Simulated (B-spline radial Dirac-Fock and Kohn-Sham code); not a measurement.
Rn¹⁰⁺ ([Xe] 4f14 5d8). The calculation used Dirac–Fock ΔSCF energies in intermediate coupling of the two holes, Coulomb rates, valence shells as spectators (a radial B-spline solver). The Auger rates hold no Breit term, so K-L1L2 is up to 30 % low in heavy atoms.

What should this plot look like? The Auger multiplet of a K hole with both final holes in L123, broadened by 30 eV full width and differentiated. Kinetic energies count from the vacuum level; very weak lines are left out. Lines are named by their largest jj component, which in light atoms can differ from the customary names.

The strongest line is K-L2L3 J=2 at 65.961 keV (34 % of the multiplet), followed by K-L1L2 J=1 at 62.545 keV (20 %), K-L1L1 J=0 at 61.818 keV (14 %), K-L1L3 J=1 at 65.243 keV (11 %). The lines shown span 61.82 keV to 68.72 keV.

The result:

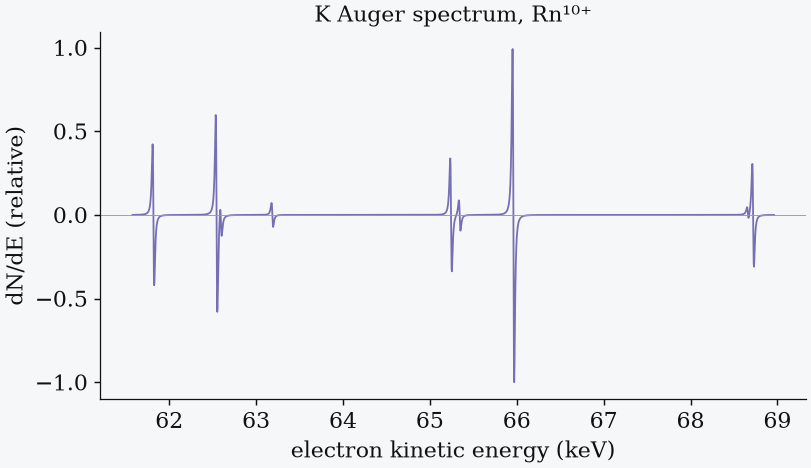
